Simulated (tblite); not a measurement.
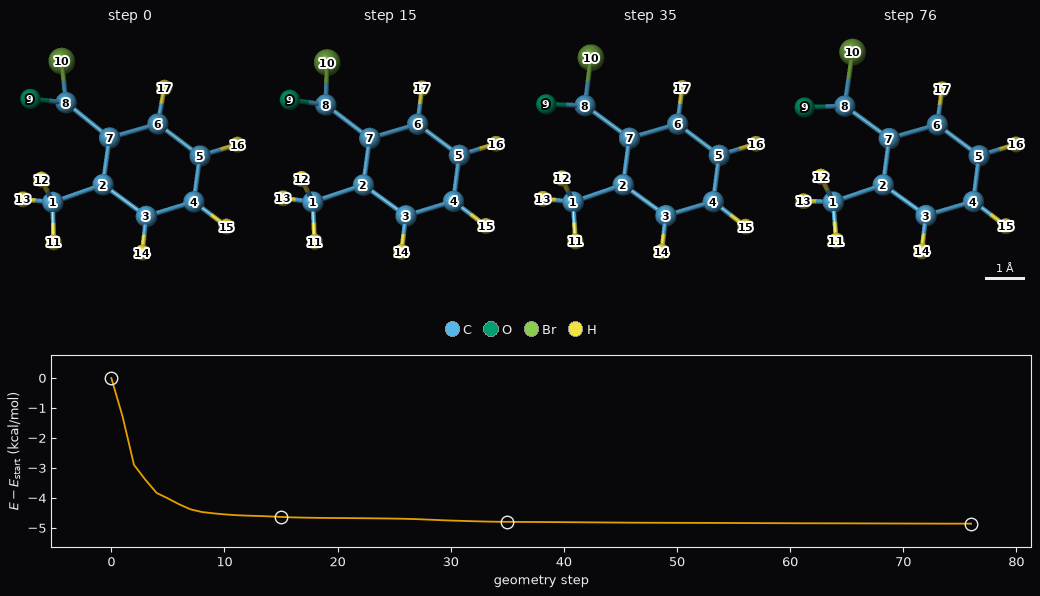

Frames of a relaxation of C$_{8}$H$_{7}$BrO, marked on the history of the run. Style: ball-and-stick. Shown at a tilt.

The calculation used GFN2-xTB geometry optimisation, gas phase (tblite 0.8.0). 

### What happens along the run?

Br10 moves most after the best rigid fit: 0.42 Å. By element the largest moves are Br 0.42 Å, O 0.34 Å, H 0.14 Å, C 0.10 Å. Some distances before and after: C8–Br10 1.911 → 1.999 Å, C8–O9 1.222 → 1.185 Å, C2–C3 1.424 → 1.389 Å, C7–C8 1.483 → 1.455 Å. Bond angles that change, for instance: C7–C8–O9 123.7° → 129.8°, C7–C8–Br10 120.8° → 114.7°, C6–C7–C8 119.3° → 122.0°. Over 76 geometry steps the energy falls by 4.86 kcal/mol. From step 0 to 15: Br10 moves most (0.15 Å), energy −4.63 kcal/mol. From step 15 to 35: O9 moves most (0.21 Å), energy −0.16 kcal/mol. From step 35 to 76: Br10 moves most (0.21 Å), energy −0.06 kcal/mol.

The GFN2-xTB geometry optimisation behind this (17 atoms in its input) took 0.54 s (wall time) on one thread of AMD EPYC 9R14, with a peak memory of 0.18 GiB. The host was shared, so the time is rough.
